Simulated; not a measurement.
# Layer-resolved density of states of two layers of 1T-HgF₂

The density of states of two layers of 1T-HgF₂, projected onto the atoms of each layer (LDA, 30 × 30 k-points in the plane). Symbols along the top name the layers, the dashed line is the valence edge. The brightest or darkest 1 % of values share one colour.

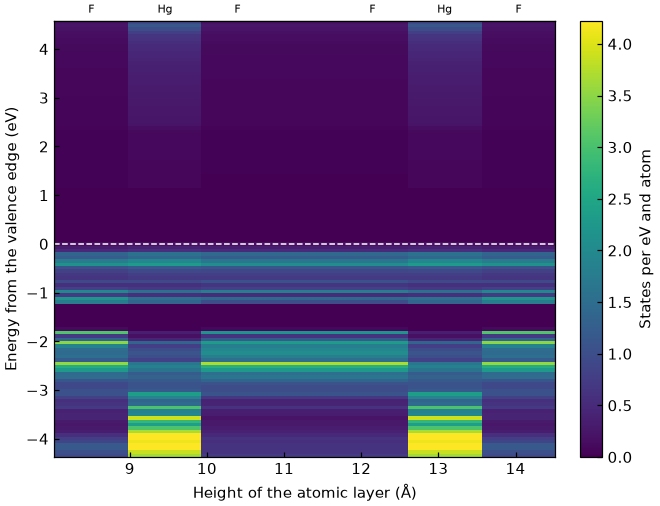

On this mesh of k-points the gap is 1.14 eV, and no layer has states in it. In the top 1 eV of the valence band several layers, among them the Hg one at 9.5 Å, have the most states per atom (1.04 per eV), in the lowest 1 eV of the conduction band the Hg layers at 9.5 and 13.1 Å (0.08). Spin–orbit coupling is left out. The sheet is a model: the run doesn't tell whether it can be made.

Unless a measurement is named, the values are calculated.

Measured cost: 3.8 min on 2 threads of Arm Neoverse N1, shared host (SCF and DOS, LDA, HgF2, 6 atoms, k-mesh 30×30×1, cutoff 600 eV).
